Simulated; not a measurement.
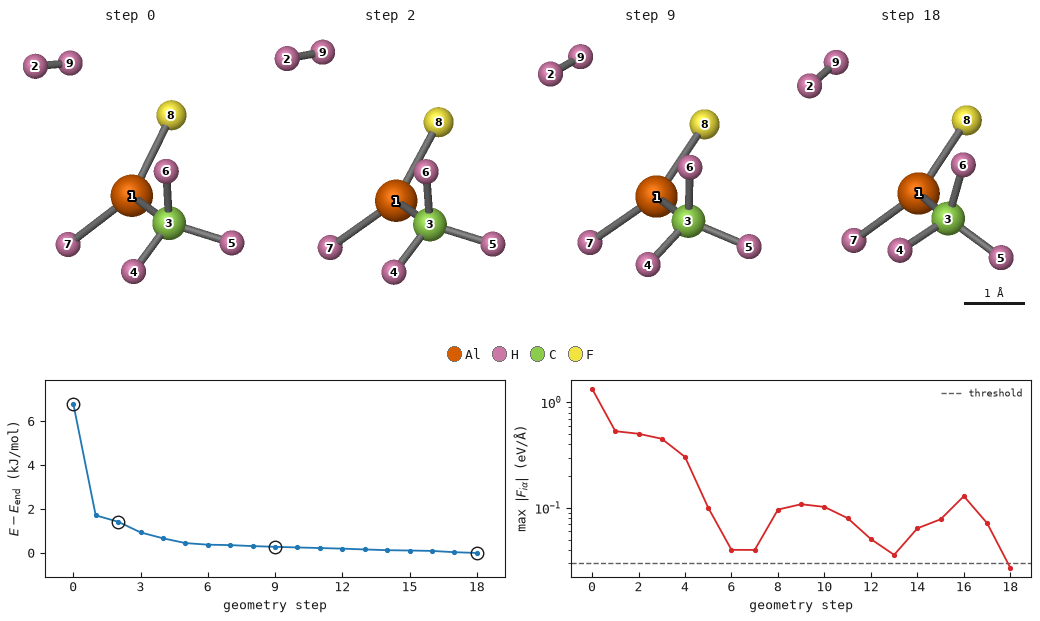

Frames of a relaxation of CH6AlF, marked on the history of the run. A ball-and-stick model, seen from a free direction.

The run was meant to prepare an end point of a later path (reaction) calculation, from a guessed geometry; whether the relaxed structure still is that end point isn't judged here.

All numbers below come from RKS r2SCAN/6-31G* in the program.

Input
```yaml
crystal:
  periodic: [false, false, false]
  atoms:
    - { symbol: Al, position_ang: [-0.064325, 0.521079, -0.437416] }
    - { symbol: H, position_ang: [0.210659, 0.141359, 2.283519] }
    - { symbol: C, position_ang: [1.719103, 0.019748, -1.031175] }
    - { symbol: H, position_ang: [1.758929, -1.022068, -1.372696] }
    - { symbol: H, position_ang: [2.070447, 0.647625, -1.861231] }
    - { symbol: H, position_ang: [2.458052, 0.137113, -0.224715] }
    - { symbol: H, position_ang: [-1.387816, -0.338148, -0.628242] }
    - { symbol: F, position_ang: [-0.271591, 2.014794, 0.302188] }
    - { symbol: H, position_ang: [0.079241, 0.776598, 1.995969] }
basis:
  gaussian: { orbitals: "6-31G*" }
hamiltonian:
  xc: r2scan
relax:
  f_tol: 0.03
  max_steps: 50
```

Run as
```bash
dft run input.yaml --threads 1 --pin off --max-ram 2048MiB --backend cpu --events-out ev --progress --plain --runs-dir out
```

Question: What happens along the run?

Answer: The atom that moves furthest after the best rigid fit is H4 (0.42 Å). Largest moves by element: H 0.42 Å, F 0.29 Å, Al 0.14 Å, C 0.08 Å. Among the contacts that change: H2–H9 0.710 → 0.744 Å, Al1–F8 1.680 → 1.664 Å. After 18 geometry steps the energy has fallen by 6.80 kJ/mol. Largest force component: 1.3 eV/Å at the start, 0.027 eV/Å at the end. Cost: 76 s on 1 thread of Arm Neoverse V1, on a shared host, peak memory 0.14 GiB. From step 0 to 2: H9 moves most (0.22 Å), energy −5.38 kJ/mol. From step 2 to 9: H2 moves most (0.27 Å), energy −1.14 kJ/mol. From step 9 to 18: H4 moves most (0.28 Å), energy −0.28 kJ/mol.
